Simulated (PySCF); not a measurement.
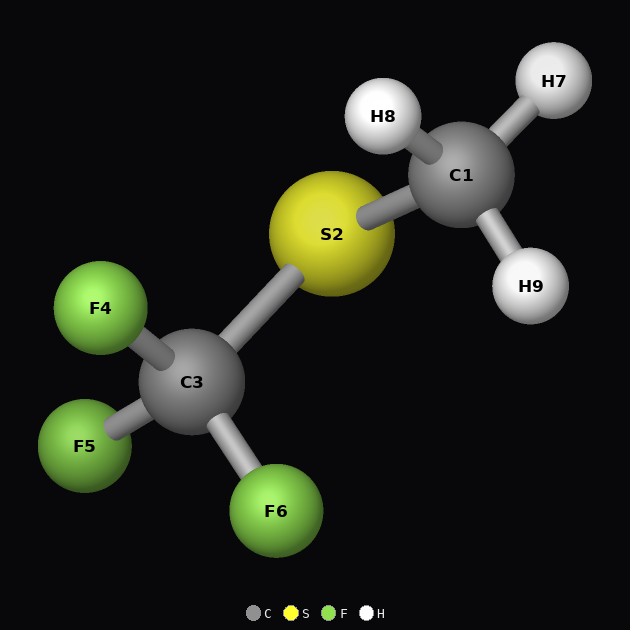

The computed structure is the end point of a PBE0-D3(BJ)/def2-SVP optimisation. No frequency run is at hand to confirm it as a minimum. Method: B3LYP/pcJ-1 indirect spin-spin coupling, non-relativistic, gas phase (PySCF 2.14.0). Isotopes: 13C, 19F, 1H, 33S.

Give the spin–spin coupling constants of these pairs, with the number of bonds between them: C3/F6, C1/C3, S2/F5, F4/F6, H7/H8, H8/H9, C1/F4, C3/H8.

| pair | bonds apart | J (Hz) |
| --- | --- | --- |
| C3, F6 | 1 | −387.7 |
| C1, C3 | 2 | −0.8 |
| S2, F5 | 2 | 21.6 |
| F4, F6 | 2 | 7.5 |
| H7, H8 | 2 | −14.6 |
| H8, H9 | 2 | −8.7 |
| C1, F4 | 3 | 2.4 |
| C3, H8 | 3 | 2.7 |

Density functionals are unreliable for couplings to fluorine, so those rows may be far off.

Cost: the B3LYP/pcJ-1 indirect spin-spin coupling run behind this (9 atoms in its input) took 32 s on one thread of Arm Neoverse V2, with a peak memory of 0.87 GiB. The host was shared, so the time is rough.
